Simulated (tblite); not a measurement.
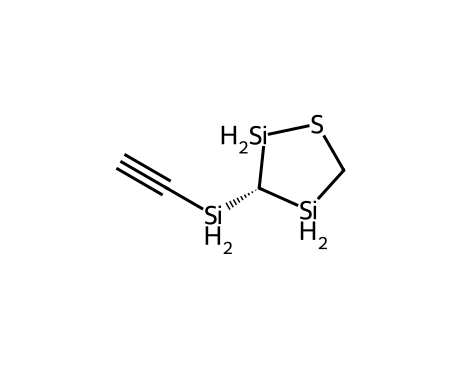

Source: calculation with tblite.

**Write the SMILES.**

C#C[SiH2][C@H]1[SiH2]CS[SiH2]1

**What is the molecular formula?**

C4H10SSi3.

**An optimisation with GFN2-xTB gave a structure of which point group?**

C1.

Timing: the GFN2-xTB harmonic vibrations run behind this (18 atoms in its input) took 1.8 s of wall time on one thread of Arm Neoverse N1, with a peak memory of 0.18 GiB. The host was shared, so the time is rough.
